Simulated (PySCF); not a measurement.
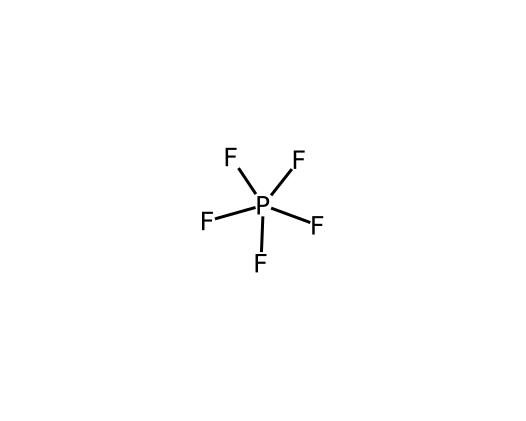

(Drawn from a calculation with PySCF.)

2D structure.

**Give its SMILES.**

FP(F)(F)(F)F

**Give the formula, hydrogens included.**

PF5.

**An optimisation with GFN2-xTB gave a structure of which point group?**

D3h.

Time and hardware: the TDDFT CAM-B3LYP/def2-SVPD run behind this (6 atoms in its input) took 40 s on one thread (processor not recorded).
